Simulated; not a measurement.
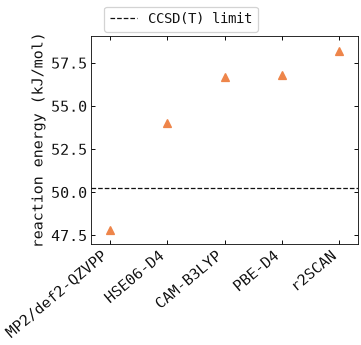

Electronic reaction energy of HfH₂O₂F₂ ([OH][Hf]([OH])([F])[F]) + H₂O (O) → HfH₃O₃F ([OH][Hf]([OH])([OH])[F]) + HF (F) (SMILES in brackets) at several levels (functionals in def2-TZVPP unless a basis is named), isolated molecules at PBE0-D4 triple-zeta geometries, minima by their frequencies, no zero-point or thermal terms. The line is frozen-core CCSD(T) at the basis limit (MP2 extrapolated from triple and quadruple zeta, plus CCSD(T) less MP2 in a smaller set). No dispersion term is added to CAM-B3LYP and r2SCAN. The distance of MP2/def2-QZVPP to the limit includes basis error. Core potentials past Kr.

**What do zero-point energy and temperature add?**

Zero-point change −5.1 kJ/mol; at 298.15 K and 1 bar the CCSD(T) limit plus thermal terms gives an enthalpy of reaction of 46.9 and a free energy of 46.8 kJ/mol (harmonic PBE0-D4 modes, ideal gas).

**What range do the values span, the line included?**

From 47.8 kJ/mol (MP2/def2-QZVPP) to 58.2 kJ/mol (r2SCAN).

Known limits of this run: outer-core shells are correlated without core-valence functions, which makes the correlated values less sure; spin-orbit coupling is left out, and with Hf it can shift these values.
